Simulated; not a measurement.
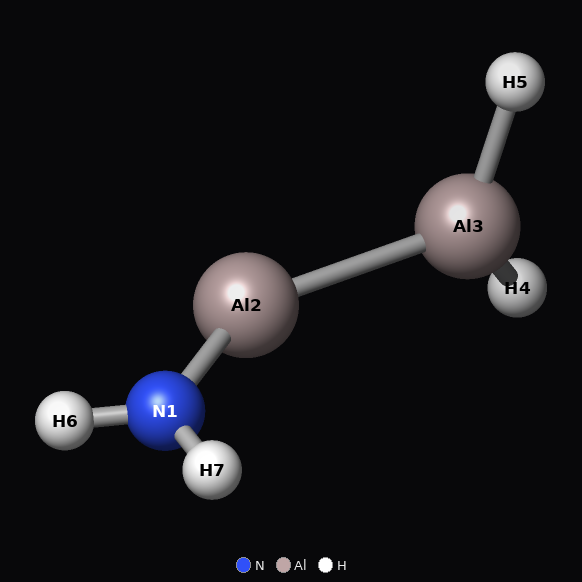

Atoms carry their numbers in the input. Charge 0, doublet. Computed geometry: PBE-D4/def2-SVP optimisation. No frequency run is at hand to confirm it as a minimum.

What is the geometry at Al2?

Answer. Al2 has 2 neighbours (N1 at 1.79, Al3 at 2.53 Å); the arrangement is bent.

What is the geometry at N1?

Answer. N1 has 3 neighbours (Al2 at 1.79, H6 at 1.02, H7 at 1.02 Å); the arrangement is trigonal planar.

Time and hardware: the calculation behind this (7 atoms in its input) needed 30 s of wall time on 2 threads of Intel Xeon Platinum 8259CL. The host was shared with other jobs. The program was a development build.
